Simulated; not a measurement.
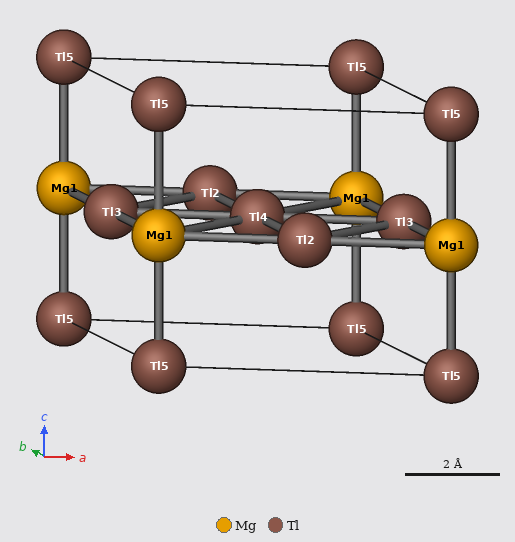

*The structure (ball-and-stick view of the cell of the calculation, seen slightly off an axis; atoms are numbered from 1 in the order of the input). An atom can appear more than once, as a periodic image.*

Near neighbours in the periodic cell (some may lie outside the picture): Mg has 8 Tl at 2.85 to 3.20 Å; Tl has 2 Mg at 3.20 Å and 4 Tl at 3.20 Å; Tl has 2 Mg at 2.85 Å.

# Run report: MgTl4, band-structure calculation

The run: band-structure calculation of MgTl4 (5 atoms in the cell). Method and program: DFT PBE, scalar-relativistic, plane waves, PAW, no spin polarisation.

The structure was made by a generator, so it may or may not be a known phase. Figures and captions count atoms from 1; the log counts them from 0 in places.

The input:
```yaml
crystal:
  lattice:
    - [6.4092806259, 0.0, 0.0]
    - [-3.204640313, 5.550599842, 0.0]
    - [0.0, 0.0, 5.702368749]
  atoms:
    - { symbol: Mg, position: [0.0, 0.0, 0.5] }
    - { symbol: Tl, position: [0.5, 0.0, 0.5] }
    - { symbol: Tl, position: [0.0, 0.5, 0.5] }
    - { symbol: Tl, position: [0.5, 0.5, 0.5] }
    - { symbol: Tl, position: [0.0, 0.0, 0.0] }
basis:
  ecutwfc: 420
kpoints:
  mp_grid: { grid: [6, 6, 8] }
  band_path:
    path:
      - [[0.0, 0.0, 0.0], [0.5, 0.0, 0.0], [0.33333333, 0.33333333, 0.0], [0.0, 0.0, 0.0], [0.0, 0.0, 0.5], [0.5, 0.0, 0.5], [0.33333333, 0.33333333, 0.5], [0.0, 0.0, 0.5]]
      - [[0.5, 0.0, 0.5], [0.5, 0.0, 0.0]]
      - [[0.33333333, 0.33333333, 0.5], [0.33333333, 0.33333333, 0.0]]
    npoints: 14
hamiltonian:
  xc: pbe
scf:
  occupations: { method: gaussian, width: 0.1 }
  n_extra_bands: 12
output:
  forces: true
  stress: true
  eigenvalues: true
  populations: true
  dos: { projected: true, de: 0.02, nscf_kmesh: { grid: [8, 8, 10] } }
  bader: true
  write_density: true
  write_potential: true
  elf: true
  volumetric_format: npy
```

Command:
```bash
dft run input.yaml --threads 1 --pin off --max-ram 2560MiB --backend cpu --events-out ev --progress --plain --runs-dir out
```

Log:
```
scf.n_extra_bands = 12 over 31 filled bands (N_el = 62.0): the run solves 43 bands
Engine: dft, x86_64-unknown-linux-gnu
Pseudopotentials: kind: paw
Pseudopotential: Mg, paw, valence charge 10, recommended cutoff 420 eV (normal), Mg.paw
Pseudopotential: Tl, paw, valence charge 13, recommended cutoff 420 eV (normal), Tl.paw
Functional definition: PBE
  parameter kappa = 0.804
  parameter beta = 0.06672455060314922
  exchange = pbe_x(kappa = kappa, mu = beta*pi^2/3)
  correlation = pbe_c(beta = beta)
Crystal: 5 atoms, lattice volume = 202.864 Å³
Basis set: ecut = 420 eV, 3991 PW (Γ), exchange–correlation on 90×90×80 points (8 copies of the dense FFT grid, shifted against one another)
Bands: 43, of which v1, the nominal top of the filled ones, is band 31 counted from 1 (30 counted from 0)
Symmetry: 24 space group operations
Space group: P6/mmm (ITA 191), of the structure as read, at distance tolerance 5.9e-5 Å
k-points: 35 of 288
Non-local potential: Mg, projectors of the file, l = 0: 3, l = 1: 2, l = 2: 1
Non-local potential: Tl, projectors of the file, l = 0: 2, l = 1: 2, l = 2: 2, l = 3: 1
PAW form: soft (Blöchl's): semilocal exchange-correlation on the pseudo side does not see the compensation charge
PAW one-centre angular grid: Mg, 110 points (default); XC on 64 Gauss nodes
PAW one-centre angular grid: Tl, 590 points (default); XC on 64 Gauss nodes
Initial density: superposition of atomic densities (neutral atoms: chi_scale 0, normalization atom), corrected by the library's trained network
Initial wavefunctions: pseudopotential atomic-orbital guess
Functional: x = pbe(κ = 0.804, μ = 0.2195149727645171), c = pbe(β = 0.06672455060314922)
SCF iter   1: F=—  HF=-47699.161558 eV  |F-HF|=—  |Δ(HF+E_count)|=         —  Δρ=1.70e-3  dr2=8.09e-3  ethr=1.77e-3  ⟨swp⟩=7.1  Hψ=6839  notcnv=0  defer=38
preconditioner: auto → LDOS  [metal: Δε(μ)=0.045 eV  Ē_g=13.291 eV  σ=0.100 eV  W_gap=0.25  n_scr=28 (ndim 8)  ℏωp=19.2 eV  f_vac=0.162  D(μ)=3.03/eV (n_scr^D=20)  β→1.0]
SCF iter   2: F=—  HF=-47699.159983 eV  |F-HF|=—  |Δ(HF+E_count)|=   1.58e-3  Δρ=8.04e-4  dr2=1.24e-3  ethr=1.31e-5  ⟨swp⟩=2.0  Hψ=2830  notcnv=0  defer=57
SCF iter   3: F=—  HF=-47699.160024 eV  |F-HF|=—  |Δ(HF+E_count)|=   4.08e-5  Δρ=4.23e-4  dr2=4.11e-4  ethr=1.99e-6  ⟨swp⟩=2.0  Hψ=2429  notcnv=0  defer=57
SCF iter   4: F=—  HF=-47699.159901 eV  |F-HF|=—  |Δ(HF+E_count)|=   1.22e-4  Δρ=5.89e-5  dr2=8.40e-6  ethr=6.63e-7  ⟨swp⟩=2.0  Hψ=2210  notcnv=0  defer=57
SCF iter   5: F=—  HF=-47699.159836 eV  |F-HF|=—  |Δ(HF+E_count)|=   6.53e-5  Δρ=2.10e-5  dr2=7.13e-7  ethr=1.35e-8  ⟨swp⟩=2.0  Hψ=2434  notcnv=0  defer=57
SCF iter   6: F=-47699.159836 eV  HF=-47699.159836 eV  |F-HF|=2.91e-10  |Δ(HF+E_count)|=   2.10e-7  Δρ=5.00e-6  dr2=7.12e-8  ethr=1.61e-10  ⟨swp⟩=14.3  Hψ=11774  notcnv=0
SCF 1 converged in 6 iterations: F = -47699.159836 eV  dr2 = 7.12e-8
  Residual-converged pass: ⟨swp⟩=1.0  Hψ=1645  notcnv=0  max |occ|·‖R‖ = 6.8e-9 eV (tolerance 1.0e-8 eV)  dr2=7.12e-8  dr2_onsite=4.91e-9  max |Δocc| = 9.5e-11
  greatest PAW one-centre occupation: 1.000 electrons in one spin orbital (limit 2), on the Mg atom at site 0 (counted from 0), in its partial waves of l = 0
NSCF: frozen V_eff on 129 k-points
NSCF: frozen V_eff on 60 k-points
SCF converged after 6 iterations
Free energy (F): -47699.159836 eV
Harris-Foulkes:  -47699.159836 eV  (|F-HF|=2.91e-10)
Internal energy: -47699.144497 eV  (E = F + TS)
E sigma→0 (E₀):  -47699.152167 eV
Entropy (-TS):   -0.015338 eV (-3.068 meV/atom)
Fermi energy:    5.408482 eV
--- Per-component energies (eV) ---
  E_band       = -596.574480
  E_kinetic    = 1406.283752
  E_local      = -7109.113277  (includes V_loc(G=0)·N_el)
  E_nonlocal   = 1363.753088
  E_hartree    = 2731.532494
  E_xc         = -948.965597
  E_vxc        = -601.899561  (∫ρ·V_xc dr)
  E_paw        = -40948.624420  (= ΣΔE_a)
  E_vpaw       = -1118.658757  (= ΣTr[D̂ρ^β])
  E_aug_tail   = 0.000132  (compensation charges beyond the density's cutoff)
  E_ewald      = -4194.010669
  E_smearing   = -0.015338  (= −TS)
  E_closure    = -0.000000  (closes the sum)
  Σ components = -47699.159836   (vs F -47699.159836, Δ=0.00e0)
--- Forces (eV/Å), atoms counted from 1 ---
  atom   1  Mg     0.00000000     0.00000000     0.00000000
  atom   2  Tl    -0.00000000    -0.00000000     0.00000000
  atom   3  Tl     0.00000000    -0.00000000     0.00000000
  atom   4  Tl     0.00000000    -0.00000000     0.00000000
  atom   5  Tl     0.00000000     0.00000000     0.00000000
  max |Σ_I F_I| component: 2.31e-29 eV/Å
--- Stress (GPa, compression-positive) ---
        0.004895       0.000000      -0.000000
        0.000000       0.004895      -0.000000
       -0.000000      -0.000000      -0.035063
  P = ⅓ Tr σ = -0.0084 GPa (-0.084 kbar)
--- Band table (eV; the first three rows and the last of 35) ---
  k-point 0: bands = ["-70.9301", "-37.6870", "-37.6870", "-37.6813", "-6.7902", "-6.6005", "-6.6005", "-6.4557", "-6.4013", "-6.3360", "-6.3360", "-6.2941", "-6.2596", "-6.2596", "-6.1755", "-6.1755", "-6.0390", "-6.0390", "-5.9919", "-5.9459", "-5.9459", "-5.8536", "-5.8536", "-5.5966", "-3.1475", "-0.4138", "1.2190", "1.2190", "3.4588", "3.5941", "3.5941", "3.9650", "6.6842", "7.3680", "8.2741", "8.2741", "8.8416", "8.8416", "9.5858", "11.2660", "11.2660", "12.0532", "12.0532"]
  k-point 1: bands = ["-70.9301", "-37.6870", "-37.6870", "-37.6813", "-6.7900", "-6.6004", "-6.6004", "-6.4482", "-6.4016", "-6.3309", "-6.3309", "-6.2981", "-6.2591", "-6.2591", "-6.1813", "-6.1813", "-6.0388", "-6.0388", "-5.9920", "-5.9462", "-5.9462", "-5.8537", "-5.8537", "-5.5966", "-3.1154", "-0.4825", "1.2269", "1.2269", "3.4703", "3.6475", "3.6475", "3.9263", "6.5442", "7.4356", "7.9678", "7.9678", "8.6328", "8.6328", "10.1479", "11.5622", "11.6961", "11.6961", "12.4591"]
  k-point 2: bands = ["-70.9301", "-37.6870", "-37.6870", "-37.6814", "-6.7897", "-6.6002", "-6.6002", "-6.4279", "-6.4023", "-6.3167", "-6.3167", "-6.3098", "-6.2580", "-6.2580", "-6.1973", "-6.1973", "-6.0384", "-6.0384", "-5.9921", "-5.9471", "-5.9471", "-5.8540", "-5.8540", "-5.5966", "-3.0310", "-0.6555", "1.2462", "1.2462", "3.4986", "3.7900", "3.7900", "3.9053", "5.9276", "7.3791", "7.3791", "8.2120", "8.2372", "8.2372", "10.9416", "11.3174", "12.5400", "12.5400", "12.7215"]
  k-point 34: bands = ["-70.9301", "-37.6870", "-37.6870", "-37.6815", "-6.4602", "-6.3976", "-6.3976", "-6.3883", "-6.3085", "-6.3085", "-6.2751", "-6.2751", "-6.2150", "-6.2150", "-6.2063", "-6.2063", "-6.1823", "-6.0832", "-6.0610", "-6.0610", "-6.0045", "-5.9896", "-5.9896", "-5.9278", "-1.5714", "-1.5714", "-0.7705", "-0.1276", "3.5146", "4.6602", "4.6602", "6.0154", "6.0154", "8.0739", "8.7082", "8.8869", "8.8869", "9.7950", "9.7950", "11.4995", "11.4995", "11.7744", "11.7771"]
--- Löwdin populations: 5 sites ---
  site symbol       q [e]
     0     Mg      8.5880
     1     Tl     13.2604
     2     Tl     13.2604
     3     Tl     13.2604
     4     Tl     13.4364
  spilling = 0.003134 (of n_electrons = 62.000000)
--- Bader charges: 5 sites ---
  site symbol  charge [e]  shift [e]
     0     Mg      1.2182     0.0001
     1     Tl     -0.2543     0.0000
     2     Tl     -0.2543     0.0000
     3     Tl     -0.2543     0.0000
     4     Tl     -0.4552     0.0001
  estimated error of the sums over rays = 3.1e-4 e
```

File bader_charges.tsv:
```
# site	symbol	x_ang	y_ang	z_ang	partial_charge_e	electrons	volume_ang3	relative_density_drop	shared_charge_e	partial_wave_shift_e
# quadrature_error_electrons = 3.1e-4
0	Mg	0.0000	0.0000	2.8512	1.21817	10.78183	10.65	-	1.21817	0.00006
1	Tl	3.2046	0.0000	2.8512	-0.25434	81.25434	44.56	-	-0.25434	0.00000
2	Tl	-1.6023	2.7753	2.8512	-0.25434	81.25434	44.56	-	-0.25434	0.00000
3	Tl	1.6023	2.7753	2.8512	-0.25434	81.25434	44.56	-	-0.25434	0.00000
4	Tl	0.0000	0.0000	0.0000	-0.45517	81.45517	54.97	-	-0.45517	0.00008
```

File populations.tsv:
```
# site	symbol	l	j	q
# orbitals = lowdin
# n_electrons = 62.000000
# spilling = 0.003134
0	Mg	0_2S	-	1.990807
0	Mg	0_3S	-	0.597468
0	Mg	1_2P	-	5.999743
1	Tl	0_6S	-	1.600615
1	Tl	1_6P	-	1.684009
1	Tl	2_5D	-	9.975795
2	Tl	0_6S	-	1.600615
2	Tl	1_6P	-	1.684009
2	Tl	2_5D	-	9.975795
3	Tl	0_6S	-	1.600615
3	Tl	1_6P	-	1.684009
3	Tl	2_5D	-	9.975795
4	Tl	0_6S	-	1.843184
4	Tl	1_6P	-	1.604254
4	Tl	2_5D	-	9.988956
```

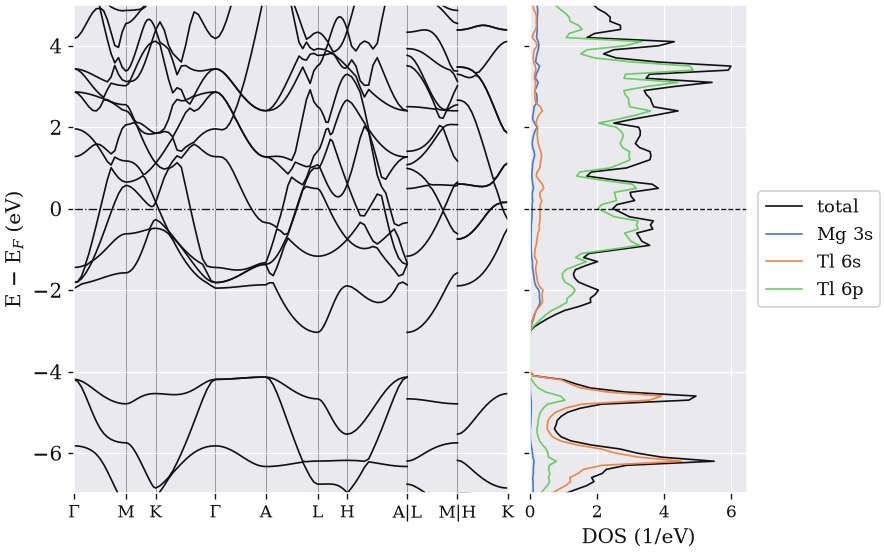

*Band structure along Γ–M–K–Γ–A–L–H–A|L–M|H–K and density of states (projected on Löwdin-orthogonalised atomic shells), with energies from the Fermi level.*

Bands cross the Fermi level: a metal at this level of theory.

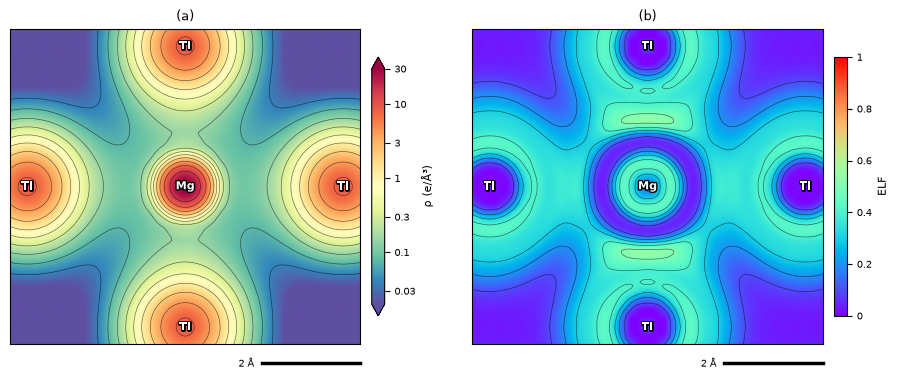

*(a) valence pseudo-density; (b) ELF on the (100) plane of the conventional cell.*

Mg–Tl (2.85 Å): ρ is about 0.23 e/Å³ halfway, with its minimum of 0.16 e/Å³ about 1.1 Å from Mg; the ELF is about 0.50 at the midpoint (no localised pair between them). Mg–Tl (3.20 Å): ρ at the midpoint is about 0.13 e/Å³, with its minimum of 0.1 e/Å³ about 1.2 Å from Mg; the ELF is about 0.35 at the midpoint; no localised pair between them. Away from the nuclei the density in this plane falls to 0.007 e/Å³ at its lowest. The fields are those of the smooth PAW valence density.

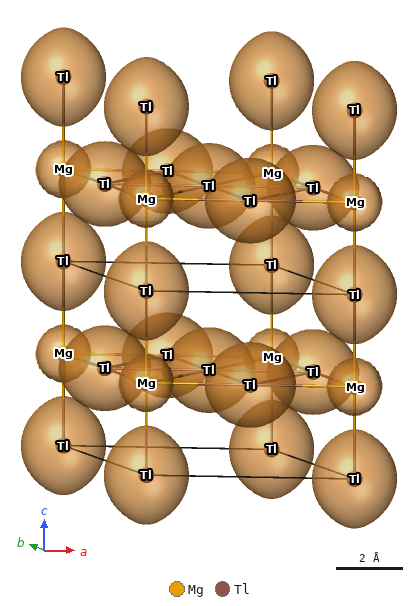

*Isosurface of the valence pseudo-density at 0.2 e/Å³ (orange), seen slightly off an axis. Sticks mark near contacts. The outline is the cell set on symmetry axes.*

At this value the density breaks into separate islands; it holds about 85 % of the electrons treated as valence (semicore included). It is pinched off along the Mg–Tl (2.85 Å), Tl–Tl (3.20 Å) and Mg–Tl (3.20 Å) contacts. On the grid the lowest density along these lines, outside the cores, is 0.16 e/Å³ (Mg–Tl, 2.85 Å), 0.17 e/Å³ (Tl–Tl, 3.20 Å) and 0.1 e/Å³ (Mg–Tl, 3.20 Å).

Results in brief:

```json
{"quantity": "outcome", "value": "converged"}
{"quantity": "space group (tolerance 0.01 Å)", "value": "P6/mmm (191)"}
{"quantity": "electrons treated", "value": "62"}
{"quantity": "free energy", "value": "−47699.1598 eV"}
{"quantity": "Fermi energy", "value": "5.408 eV"}
{"quantity": "gap on the k-point mesh", "value": "none (metallic)"}
{"quantity": "pressure", "value": "−0.01 GPa"}
{"quantity": "largest force (length of the vector)", "value": "under 0.001 eV/Å"}
{"quantity": "hardware", "value": "1 thread of AMD EPYC (Zen 3), 24 GiB of memory available, shared host"}
{"quantity": "wall time", "value": "72 s"}
{"quantity": "peak memory", "value": "0.89 GiB"}
```

Notes:

Spin–orbit coupling is left out, which matters for Tl.
